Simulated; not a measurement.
# Frequency calculation of CH5OSi

The run: frequency calculation of CH5OSi, multiplicity 2, SMILES [CH2][SiH2]O. Method and program: MP2/6-31G*, UHF.

The geometry was optimised with MP2/6-31G*.

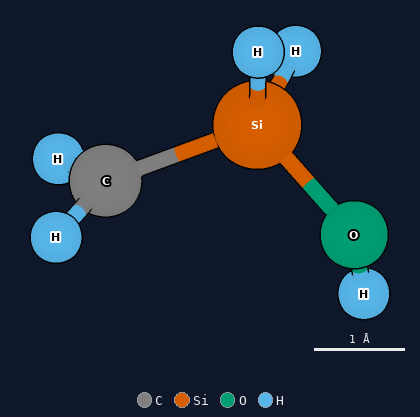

Fig. 1: The structure as given in the input (ball-and-stick view, seen at a tilt). Bond lengths as drawn: C–H 1.09 Å, C–Si 1.85 Å, H–O 0.97 Å, H–Si 1.48 to 1.49 Å and O–Si 1.68 Å.

## The input
```yaml
crystal:
  periodic: [false, false, false]
  atoms:
    - {symbol: C, position_ang: [-0.863057, 0.532664, -0.797378]}
    - {symbol: Si, position_ang: [0.658716, 0.008649, 0.122090]}
    - {symbol: O, position_ang: [0.309810, -0.769034, 1.565121]}
    - {symbol: H, position_ang: [-1.064255, 0.236369, -1.822264]}
    - {symbol: H, position_ang: [-1.621333, 1.173258, -0.357003]}
    - {symbol: H, position_ang: [1.466693, 1.178341, 0.535879]}
    - {symbol: H, position_ang: [1.450322, -0.856093, -0.795557]}
    - {symbol: H, position_ang: [-0.244697, -1.561154, 1.493111]}
basis:
  gaussian:
    orbitals: "6-31G*"
magnetization:
  spin_polarized: true
  initial_magnetization: 1
correlation:
  method: mp2
phonons:
  temperatures: {t_min: 298.15, t_max: 298.15, t_step: 1}
```

Run on 1 thread of Arm Neoverse V2, 24 GiB of memory available, shared host.

Run as:
```bash
dft run job.yaml --threads 1 --pin off --max-ram 3480MiB --events-out events.jsonl --progress --plain --runs-dir runs
```

## Output
```
Functional definition: HF
  name "HF"
  exchange = exact_x
  correlation = 0
these checks for a lower state are left out or cut short: cluster_reference
643 factors; integrals over basis functions are off by at most 4.4e-4 eV
mean field evaluation 1: about -11005.7465 eV, gradient 2.4e1 eV
mean field evaluation 2: about -11005.7888 eV, gradient 2.4e1 eV
mean field evaluation 4: about -11008.3476 eV, gradient 2.3e0 eV
mean field evaluation 8: about -11008.4005 eV, gradient 3.2e-1 eV
mean field -11008.40275631 eV, -404.5513395311 hartree, gradient 5.8e-6 eV, S^2 0.760022; 0 other end points of the search recorded, 0 dependent functions left out
7 core orbitals not correlated: weight in the atoms' cores, before any rotation towards them, 1.000 or more for the frozen orbitals, at most 0.000 for the correlated occupied ones
reference -11008.40275631 eV, -404.5513395311 hartree; 10, 9 occupied and 42, 43 virtual orbitals, 643 factors
second order -9.91374241 eV of doubles, -0.00000000 eV of singles
the calculation of the forces begins
mean field evaluation 16: about -11008.3447 eV, gradient 2.0e-1 eV
these checks for a lower state are left out or cut short: starts, cluster_reference, orbital_swaps, neighbouring_geometries, increment
643 factors; integrals over basis functions are off by at most 4.4e-4 eV
mean field -11008.40181833 eV, -404.5513050607 hartree, gradient 2.4e-6 eV, S^2 0.760029; 0 other end points of the search recorded, 0 dependent functions left out
[... from here on the field's lines of each further geometry are left out, up to the last ...]
7 core orbitals not correlated: weight in the atoms' cores, before any rotation towards them, 1.000 or more for the frozen orbitals, at most 0.000 for the correlated occupied ones
reference -11008.40314130 eV, -404.5513536791 hartree; 10, 9 occupied and 42, 43 virtual orbitals, 643 factors
second order -9.91334902 eV of doubles, -0.00000000 eV of singles
the calculation of the forces begins
these checks for a lower state are left out or cut short: starts, cluster_reference, orbital_swaps, neighbouring_geometries, increment
643 factors; integrals over basis functions are off by at most 4.4e-4 eV
mean field -11008.40234491 eV, -404.5513244123 hartree, gradient 1.8e-6 eV, S^2 0.760022; 0 other end points of the search recorded, 0 dependent functions left out
7 core orbitals not correlated: weight in the atoms' cores, before any rotation towards them, 1.000 or more for the frozen orbitals, at most 0.000 for the correlated occupied ones
reference -11008.40234491 eV, -404.5513244123 hartree; 10, 9 occupied and 42, 43 virtual orbitals, 643 factors
second order -9.91414474 eV of doubles, -0.00000000 eV of singles
the calculation of the forces begins
Total energy: -11018.31649872 eV, -404.9156628448 hartree
Atom 0 at    -0.863057     0.532664    -0.797378 Å, force    -0.000329    -0.000213    -0.000730 eV/Å
Atom 1 at     0.658716     0.008649     0.122090 Å, force     0.000108    -0.000298     0.000319 eV/Å
Atom 2 at     0.309810    -0.769034     1.565121 Å, force     0.000039    -0.000003    -0.000239 eV/Å
Atom 3 at    -1.064255     0.236369    -1.822264 Å, force     0.000202     0.000001     0.000149 eV/Å
Atom 4 at    -1.621333     1.173258    -0.357003 Å, force    -0.000154     0.000247     0.000311 eV/Å
Atom 5 at     1.466693     1.178341     0.535879 Å, force     0.000243     0.000333     0.000101 eV/Å
Atom 6 at     1.450322    -0.856093    -0.795557 Å, force    -0.000083    -0.000018    -0.000029 eV/Å
Atom 7 at    -0.244697    -1.561154     1.493111 Å, force    -0.000026    -0.000050     0.000119 eV/Å
Dipole moment:    -0.298548    -0.160561    -0.252213 e Å
Vibrations: 99.77 219.60 303.65 527.66 610.54 741.57 764.59 857.18 864.53 942.56 980.62 1005.14 1486.59 2297.22 2341.11 3217.07 3316.47 3831.89 cm⁻¹, zero-point energy 1.513088 eV
Checks for a lower state left out: cluster_reference
```

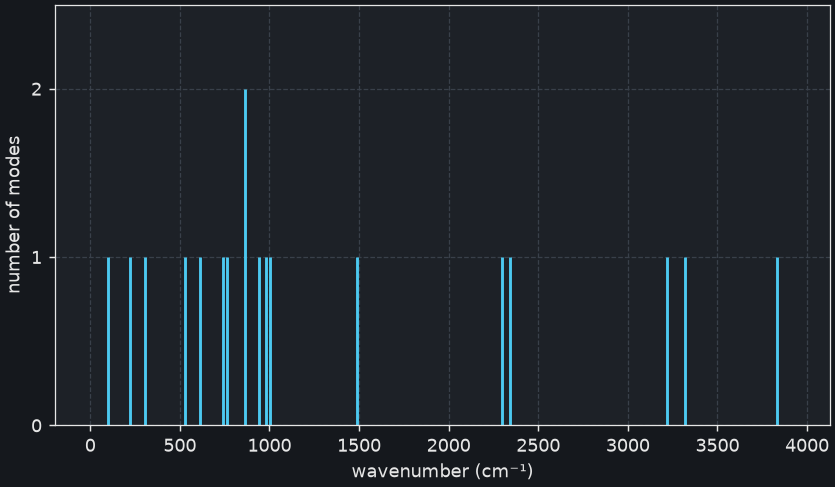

Fig. 2: Harmonic vibrational wavenumbers from the force constants; neighbouring modes closer than 17 cm⁻¹ are counted in one stick. 18 modes from 100 to 3832 cm⁻¹, none imaginary.

## Summary

```csv
quantity,value
outcome,converged
total energy,−404.915663 hartree
SCF energy,−404.551340 hartree
MP2 energy,−404.915663 hartree
correlation energy,−0.364323 hartree
basis functions,59
largest force,0.001 eV/Å
⟨S²⟩,0.760
SCF solution under orbital rotations,stable
zero-point energy,0.055605 hartree
"wavenumbers, lowest and highest",100 and 3832 cm⁻¹
wall time,62 s
peak memory,0.13 GiB
```
